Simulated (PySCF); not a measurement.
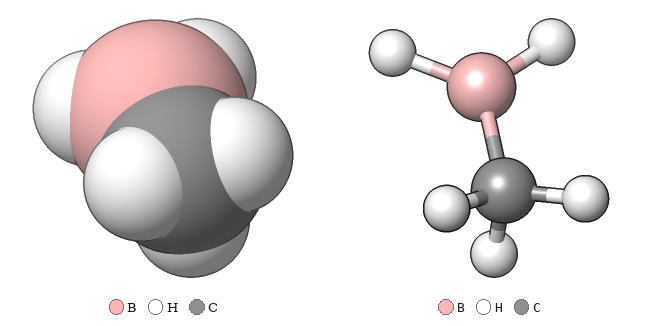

Both panels show the same species.

The geometry was computed by an optimisation with PBE0-D4/def2-TZVP. No frequency run is at hand to confirm it as a minimum.

Identify the structure.

Formula CH5B. The point group is Cs. Coordination: 1 B trigonal planar; 1 C tetrahedral.

Run time: the PBE0-D4/def2-TZVP relaxation behind this (7 atoms in its input) needed 21 s of wall time on 4 threads of Intel Xeon Platinum 8581C. The host was shared with other jobs.
